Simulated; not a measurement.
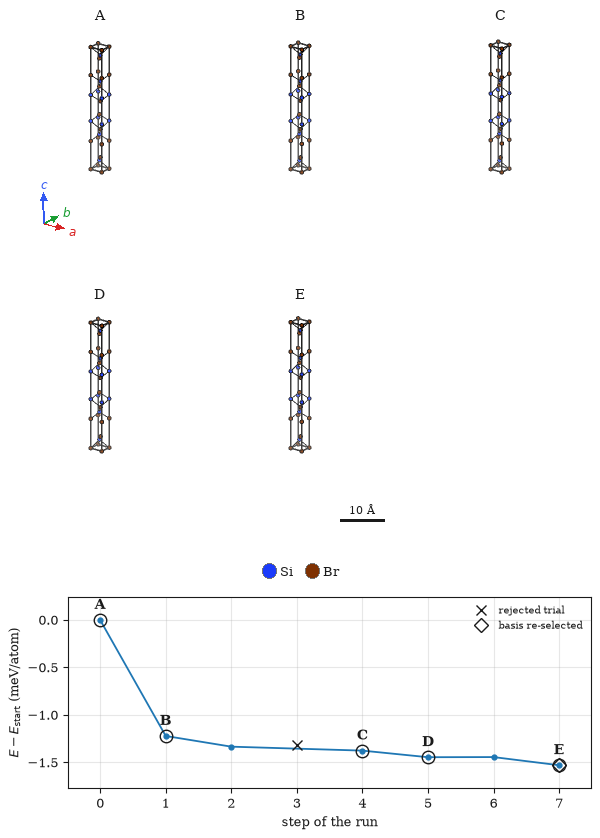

Frames of a relaxation of crystalline Si₂Br₃ (built on the tetradymite_166 type), marked on the history of the run. A ball-and-stick model of the conventional cell (3 times the calculation's cell), seen slightly off an axis. Lengths and directions refer to the drawn axes.

Case: tetradymite type (R-3m, No. 166).

Theory: DFT PBE, scalar-relativistic, plane waves, PAW. (plane-wave cutoff 420 eV; k-point mesh 12 × 12 × 12; occupations gaussian; smearing width 0.1 eV; no spin polarisation; cell and atoms relaxed; force threshold 0.01 eV/Å; at most 80 steps)

> Describe the path.

The largest moves relative to the cell, 0.13 Å, are those of Br atoms. By element the largest moves are Br 0.13 Å, Si 0.11 Å. The drawn cell changes as follows: a = b 4.243 → 4.265 Å (+0.5 %), c 28.616 → 29.527 Å (+3.2 %); the volume changes by +4.3 %. Near-neighbour distances that change, for instance: Br–Si 2.751 → 2.769 Å, Br–Si 2.989 → 2.971 Å. The space group stays R-3m (No. 166). After 5 accepted moves (7 points after the start) the energy has fallen by 1.5 meV per atom. The largest force component goes from 0.1 to 0.0013 eV/Å. Pressure: 0.23 GPa at the start and 0.00 GPa at the end. The line search rejected the trial step at point 3 of the run, counted from 0. At 1 point the geometry stayed and the basis and grid were re-selected for the new cell (energy shift of 0.1 meV per atom at most each time). Cost: 2.1 min on 1 thread of Intel(R) Xeon(R) 6975P-C (Granite Rapids), with other jobs on the host, peak memory 0.75 GiB. Energy changes below include the shifts from bases selected anew. From step 0 to 1: Si atoms move most (0.06 Å), volume +1.5 %, energy −1.2 meV per atom. From step 1 to 4: Br atoms move most (0.03 Å), volume +1.0 %, energy −0.2 meV per atom. From step 4 to 5: Br atoms move most (0.03 Å), volume +1.2 %, energy −0.1 meV per atom. From step 5 to 7: volume +0.4 %, energy −0.1 meV per atom.

Limits of the set-up: an odd number of electrons was run without spin polarisation, which fails if the electron would localise; without a dispersion correction the spacing of layers or molecules that only dispersion holds together is unreliable.
